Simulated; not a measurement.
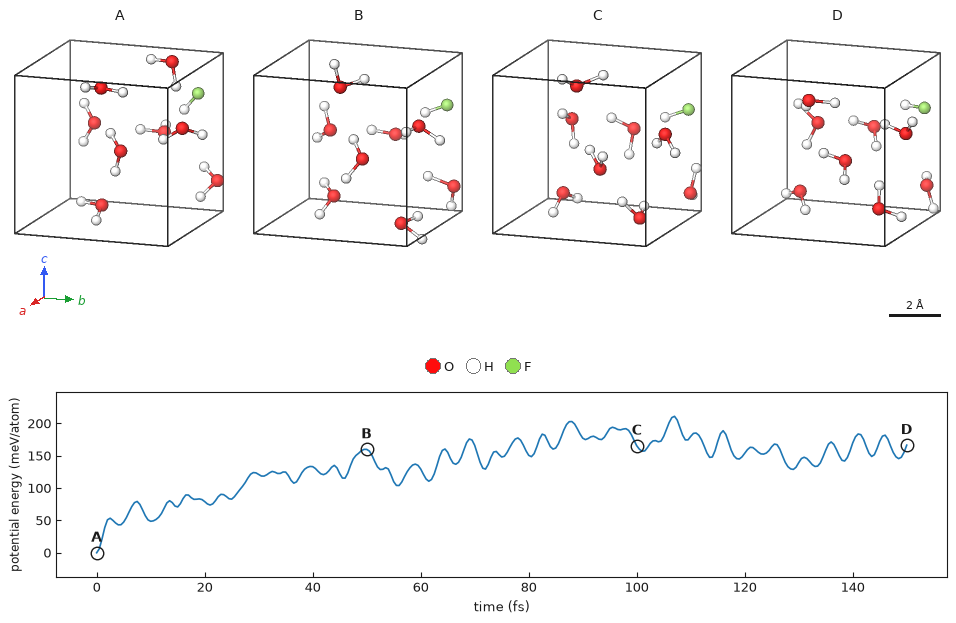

Molecular dynamics of a periodic cell with 8 H2O + 1 HF at 0.995 g/cm³, 150 fs long. Frames (A at 0 fs, B at 50 fs, C at 100 fs, D at 150 fs) and the history of the run. A ball-and-stick model of the simulation cell, seen slightly off an axis. Atoms that leave the cell re-enter on the other side.

These are results of DFT PBE-D3(BJ), scalar-relativistic, plane waves, PAW, not measurements. Settings: plane-wave cutoff 420 eV; k-point mesh 1 × 1 × 1; Fermi-Dirac smearing 0.02 eV; Langevin thermostat (NVT); set temperature 1500 K; time step 0.5 fs; friction 0.02 per fs.

Q: What happens in this trajectory?

A: Over the second half the temperature averages 1372 K (spread ±142 K). The potential energy still changes at the end, so equilibrium isn't shown. The potential energy in the second half lies on average 167 meV per atom above the first frame. Root-mean-square distances from the starting positions over the second half, with the common drift of all atoms taken out: H 1.42 Å, F 0.99 Å, O 0.86 Å. The molecules turn and drift from their places. Bond changes: one H–O bond forms at about 62 fs; one H–O bond breaks at about 82 fs.

Limits of the set-up: the periodic images lie only 6.5 Å apart, so the values are limited by the cell's size.

Cost: 6.6 min on 1 thread of Arm Neoverse V2 (shared host), peak memory 0.34 GiB.
